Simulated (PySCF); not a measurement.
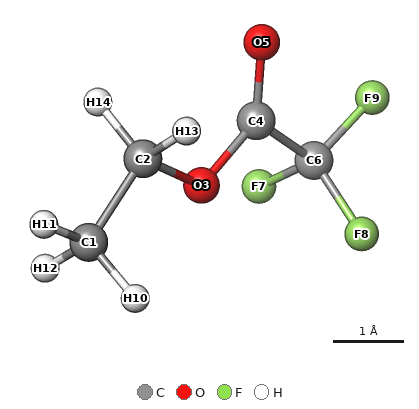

Fig. 1: The input geometry (ball-and-stick view, seen at a tilt; atoms are numbered from 1 in the order of the input).

Spin–spin coupling calculation of C4H5F3O2

C4H5F3O2, SMILES CCOC(=O)C(F)(F)F, computed with B3LYP/pcSseg-1 H:pcJ-1 F:pcJ-1 indirect spin-spin coupling, non-relativistic, gas phase (PySCF 2.14.0).

The geometry comes from this level: PBE0-D3(BJ)/def2-SVP.

### The input
```
{"job": {"xc": "B3LYP", "basis": {"default": "pcSseg-1", "H": "pcJ-1", "F": "pcJ-1"}, "nuclei": ["H", "F", "P", "Si", "B"], "kind": "j"}, "charge": 0, "multiplicity": 1}
C      2.273397     0.304240    -0.149699
C      1.126737    -0.321143     0.597753
O     -0.091486     0.059486    -0.057316
C     -1.211517    -0.375069     0.487094
O     -1.317087    -1.054195     1.465491
C     -2.416906     0.118593    -0.335646
F     -2.375543    -0.392724    -1.564284
F     -2.402899     1.445952    -0.434708
F     -3.545493    -0.253076     0.241527
H      2.182996     1.400152    -0.163413
H      3.222974     0.042045     0.338907
H      2.309009    -0.053375    -1.188864
H      1.078173     0.013105     1.646319
H      1.186875    -1.421301     0.610867
```

The first line tells a small driver script what to run in PySCF; the rest is the geometry in Å.

Hardware: 1 CPU thread, shared host.

Command:
```bash
OMP_NUM_THREADS=1 python <driver script> task.json out
```

### The program's output
```
coarse grid: 12880 points
cycle   1  E = -605.0091689659  dE =  1.584e+00  |g| = 1.324e+00  |ddm| = 3.120e+00
cycle   2  E = -604.1783672633  dE =  8.308e-01  |g| = 2.577e+00  |ddm| = 2.165e+00
cycle   3  E = -605.2805382953  dE = -1.102e+00  |g| = 3.994e-01  |ddm| = 1.658e+00
cycle   4  E = -605.3044560602  dE = -2.392e-02  |g| = 1.830e-01  |ddm| = 3.384e-01
cycle   5  E = -605.3099688813  dE = -5.513e-03  |g| = 3.352e-02  |ddm| = 1.033e-01
cycle   6  E = -605.3101819503  dE = -2.131e-04  |g| = 9.831e-03  |ddm| = 2.433e-02
cycle   7  E = -605.3101989408  dE = -1.699e-05  |g| = 2.629e-03  |ddm| = 5.983e-03
cycle   8  E = -605.3102000500  dE = -1.109e-06  |g| = 6.631e-04  |ddm| = 1.871e-03
final grid: 128920 points
cycle   9  E = -605.4046871439  dE = -1.375e-04  |g| = 6.916e-03  |ddm| = 1.990e-02
cycle  10  E = -605.4046784589  dE =  8.685e-06  |g| = 9.765e-03  |ddm| = 9.114e-03
cycle  11  E = -605.4046953942  dE = -1.694e-05  |g| = 1.504e-03  |ddm| = 5.537e-03
cycle  12  E = -605.4046957418  dE = -3.477e-07  |g| = 6.069e-04  |ddm| = 1.167e-03
cycle  13  E = -605.4046957962  dE = -5.441e-08  |g| = 2.392e-04  |ddm| = 4.144e-04
cycle  14  E = -605.4046958071  dE = -1.090e-08  |g| = 2.497e-05  |ddm| = 1.497e-04
cycle  15  E = -605.4046958072  dE = -1.028e-10  |g| = 7.990e-06  |ddm| = 1.855e-05
```

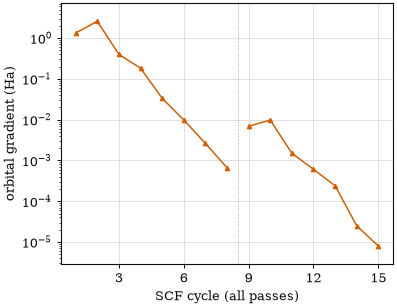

Fig. 2: Convergence of the self-consistent field: orbital gradient against the SCF cycle. The dotted line marks the change from a coarse to the final integration grid. The first 8 cycles use a coarse grid, the final grid takes over at cycle 9, and the field converges after 15 cycles in all.

```
converged SCF energy = -605.4046958072

Indirect spin-spin couplings (Hz)
  i      j    bonds     total        FC       PSO       DSO        SD
  6 F    7 F    2     94.157    39.768    -3.582    -0.300    58.271
  6 F    8 F    2     52.039    32.847   -29.436    -0.362    48.990
  6 F   10 H    6     -0.194    -0.092     0.622    -0.709    -0.015
  6 F   12 H    5      1.069     1.118     1.099    -1.151     0.003
  6 F   13 H    5      0.958     0.991     0.419    -0.370    -0.082
  7 F    8 F    2     45.398    30.539   -32.807    -0.361    48.027
  7 F   10 H    6     -0.220    -0.108     0.596    -0.695    -0.013
  7 F   12 H    5      0.728     0.766     0.469    -0.435    -0.072
  7 F   13 H    5      1.135     1.202     1.095    -1.147    -0.016
  8 F   10 H    6      0.388     0.475     0.765    -0.879     0.027
  8 F   12 H    5     -0.276    -0.226     0.803    -0.849    -0.003
  8 F   13 H    5     -0.297    -0.238     0.831    -0.898     0.007
  9 H   10 H    2    -15.275   -15.119     2.413    -2.569         -
  9 H   11 H    2    -13.192   -13.065     2.323    -2.450         -
  9 H   12 H    3      5.235     5.342     0.303    -0.410         -
  9 H   13 H    3     16.634    17.067     2.323    -2.756         -
 10 H   11 H    2    -15.182   -15.027     2.421    -2.576         -
 10 H   12 H    3      2.430     2.514     0.314    -0.398         -
 10 H   13 H    3      2.129     2.221     0.356    -0.448         -
 11 H   12 H    3     16.774    17.206     2.318    -2.751         -
 11 H   13 H    3      5.617     5.719     0.273    -0.375         -
 12 H   13 H    2    -13.814   -13.795     1.611    -1.630         -
```

### Key numbers

| quantity | value |
| --- | --- |
| outcome | converged |
| total energy | −605.404696 hartree |
| HOMO | −8.61 eV |
| LUMO | −1.04 eV |
| dipole moment | 3.22 D |
| wall time | 81 s |
| peak memory | 1.1 GiB |

Hardware used: one thread of Intel Xeon Platinum 8259CL. The machine was shared with other jobs.
